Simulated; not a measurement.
# Amorphous SnO₂: density of states

Amorphous SnO₂. The cell has 72 atoms. It was melted and quenched with a classical force field, then relaxed with the functional used here. Computed with r²SCAN (a plane-wave cutoff of 500 eV and the Γ point alone). The curves show what each element contributes.

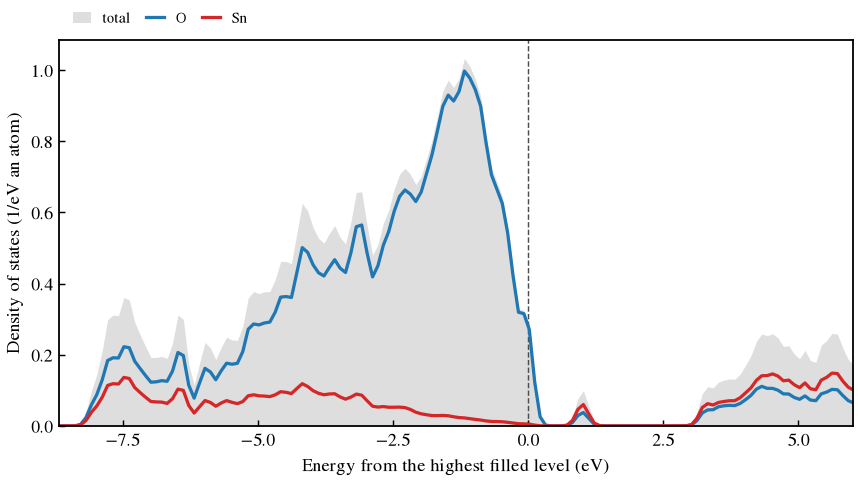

Filled and empty levels are 1.0 eV apart. Only the Γ point was run; other k-points may narrow this a little. The uppermost 1.5 eV of filled states are almost all O p. The lone peak at 1.0 eV is a single level: the Γ point catches only the bottom of that band, and more k-points would fill the empty stretch above it. Gaps from r²SCAN are as a rule too small. Spin–orbit coupling is left out. Another cell of the same composition would give somewhat different levels, above all at the edges of the gap, where single levels can stand apart from the rest.

Measured cost: 33 s on 4 threads of Arm Neoverse V2, shared host (SCF and DOS, r2SCAN, SnO2, 72 atoms, k-mesh 1×1×1, cutoff 500 eV).
